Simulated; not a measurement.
AcCl: several calculations on one system

## 1. Relaxation

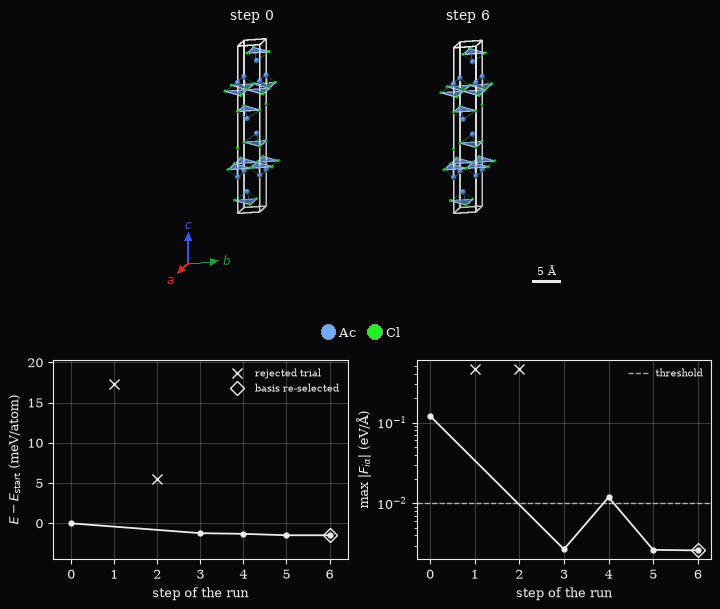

First and last geometry of a relaxation of crystalline AcCl (built on the LaCl-type type), with the history of the run. A polyhedral model of the conventional cell (3 times the calculation's cell), seen slightly off an axis. Lengths and directions refer to the drawn axes.

Case: volume × 0.980.

Level of theory: DFT PBE, scalar-relativistic, plane waves, PAW.

Input
```yaml
crystal:
  lattice:
    - [2.0951715643, 1.2096478667, 10.6363823845]
    - [-2.0951715643, 1.2096478667, 10.6363823845]
    - [0.0, -2.4192957333, 10.6363823845]
  atoms:
    - { symbol: Ac, position: [0.2177261529, 0.2177261529, 0.2177261529] }
    - { symbol: Ac, position: [0.7822738471, 0.7822738471, 0.7822738471] }
    - { symbol: Cl, position: [0.3907778015, 0.3907778015, 0.3907778015] }
    - { symbol: Cl, position: [0.6092221985, 0.6092221985, 0.6092221985] }
basis:
  ecutwfc: 600
  ecutrho_ratio: 5
kpoints:
  mp_grid: { grid: [10, 10, 10] }
hamiltonian:
  xc: pbe
scf:
  occupations: { method: gaussian, width: 0.05 }
output:
  forces: true
  stress: true
  eigenvalues: true
relax:
  f_tol: 0.01
  max_steps: 40
  cell: { stress_tol: 0.1, fix: [volume] }
```

Did the run converge, and what did it change?

It converged. The largest moves relative to the cell, 0.058 Å, are those of Cl3 and Cl4. Cl3 goes along −c. By element the largest moves are Cl 0.058 Å, Ac 0.026 Å. The drawn cell changes at constant volume: a = b 4.190 → 4.211 Å (+0.5 %), c 31.909 → 31.602 Å (−1.0 %). Some distances before and after: Ac1–Cl4 3.049 → 3.067 Å. The space group stays R-3m (No. 166). Over 3 accepted moves (6 points after the start) the energy falls by 1.5 meV per atom. The largest force component goes from 0.12 to 0.0026 eV/Å. Pressure: 0.64 GPa at the start and 0.11 GPa at the end. The line search rejected the trial steps at points 1, 2 of the run, counted from 0. The SCF was repeated once at an unchanged geometry on a basis and grid sized afresh for the cell, which shifted the energy by less than 0.05 meV per atom at most.

## 2. Relaxation

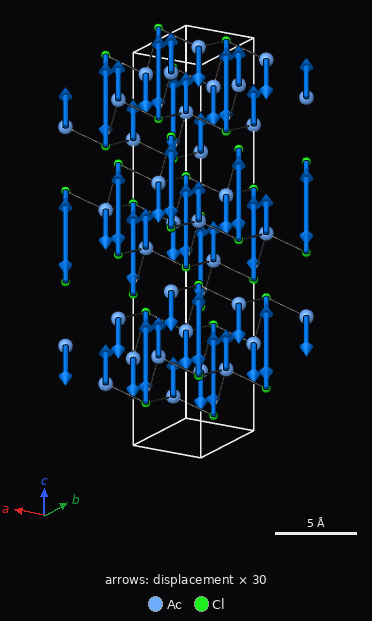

A relaxation of a crystal of AcCl (built on the LaCl-type type) (coarse preliminary run). The starting structure is drawn; blue arrows show the displacements (the part carried along by the change of the cell is left out), 30 times their true length.

The picture is a ball-and-stick view of the conventional cell (3 times the calculation's cell), repeated 2 × 2 × 1 with one cell outlined, seen from a free direction. Lengths and directions refer to the drawn axes.

Level of theory: DFT PBE, scalar-relativistic, plane waves, PAW. Set-up: plane-wave cutoff 600 eV; k-point mesh 6 × 6 × 6; occupations gaussian; smearing width 0.05 eV; no spin polarisation; cell relaxed at fixed volume; force threshold 0.04 eV/Å; at most 40 steps.

Q: What did the optimiser do to the structure, and how much energy did it gain?

A: The largest moves relative to the cell, 0.21 Å, are those of Cl atoms. Largest moves by element: Cl 0.21 Å, Ac 0.10 Å. The drawn cell changes at constant volume: a = b 4.411 → 4.238 Å (−3.9 %), c 29.671 → 32.142 Å (+8.3 %). Among the contacts that change: Ac–Cl 3.131 → 3.075 Å. Bond angles that change, for instance: Cl–Ac–Cl 89.6° → 87.1°, Ac–Cl–Ac 89.6° → 87.1°. The space group stays R-3m (No. 166). After 4 accepted moves (6 points after the start) the energy has fallen by 25.8 meV per atom. The largest force component goes from 0.25 to 0.01 eV/Å. The pressure goes from −1.73 to −0.17 GPa. The line search rejected the trial step at point 1 of the run, counted from 0. At 1 point the geometry stayed and the basis and grid were re-selected for the new cell (energy shift of less than 0.05 meV per atom at most each time).

## 3. A change

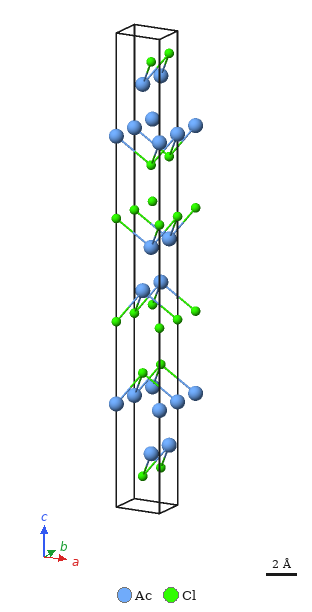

This is a crystal of AcCl (built on the LaCl-type type). The picture is a ball-and-stick view of the conventional cell (3 times the calculation's cell), repeated 1 × 2 × 1 with one cell outlined, seen slightly off an axis. Lengths and directions refer to the drawn axes.

The calculation used DFT PBE, scalar-relativistic, plane waves, PAW. (plane-wave cutoff 600 eV; k-point mesh 10 × 10 × 10; occupations gaussian; smearing width 0.05 eV; no spin polarisation)

Change: The volume is changed by −2.6 %. The cell's shape and the atoms are relaxed at that volume.

The input:

The input is the one shown above.

Question: What does the calculation give for the changed structure?

Answer: The energy changes by less than 1 meV per atom. The volume changes by −2.6 %, with a = b 4.226 → 4.211 Å (−0.4 %), c 32.201 → 31.602 Å (−1.9 %). The largest moves relative to the cell, 0.069 Å, are those of Cl3 and Cl4. Cl3 goes along −c. Largest moves by element: Cl 0.069 Å, Ac 0.030 Å. Among the bonded contacts that change: Ac–Cl 3.072 → 3.067 Å. The space group stays R-3m (No. 166).

Drawn alike, the variant:

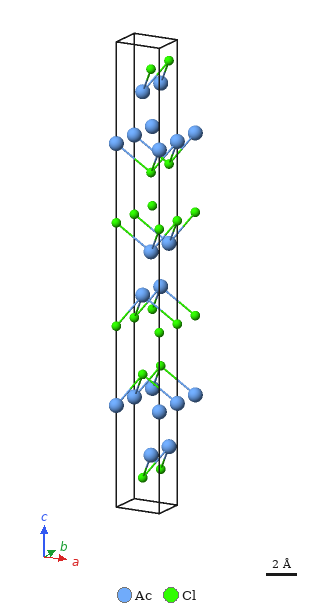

Timing: 3 timed runs behind this (PBE fixed-volume relaxation; inputs of 4 atoms) took 90 s to 2.8 min of wall time each, on 2 threads of AMD EPYC 9R45 (Zen 5), where recorded. Some hosts were shared with other jobs. The program was a development build.
